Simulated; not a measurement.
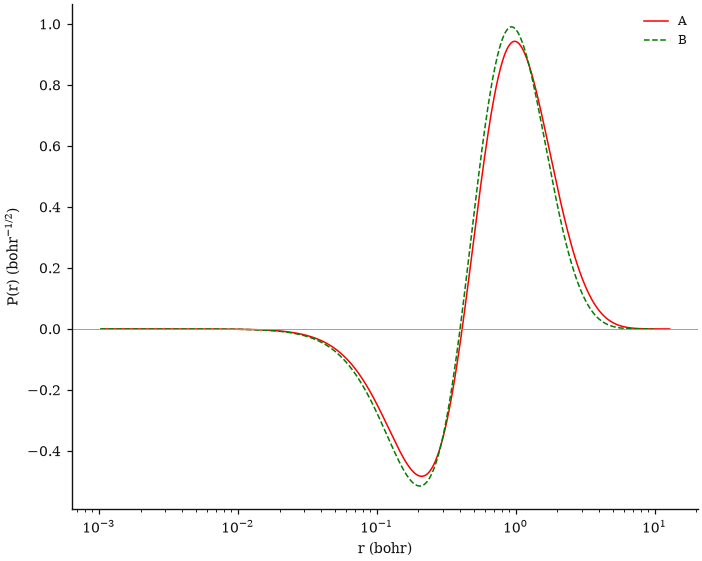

Two nuclei with the same 48 electrons, [Kr] 4d10 5s2, were computed: Cd; In⁺. Method: scalar-relativistic Kohn-Sham, LB94 model potential, spin-polarised, spherical densities, finite nucleus; computed with the in-house radial solver.

The plot shows P(r) = r R(r) of the 4d up orbital in both runs (large components where relativistic).

Q: Which curve belongs to which run?

Answer: A is Cd (⟨r⟩ = 1.28 bohr, eigenvalue −17.6 eV); B is In⁺ (⟨r⟩ = 1.17 bohr, eigenvalue −33.0 eV). The larger nuclear charge pulls the orbital in.

Of two timed runs behind this, the shorter took 6.2 s of wall time and the longer 9.5 s, on one thread (processor not recorded).
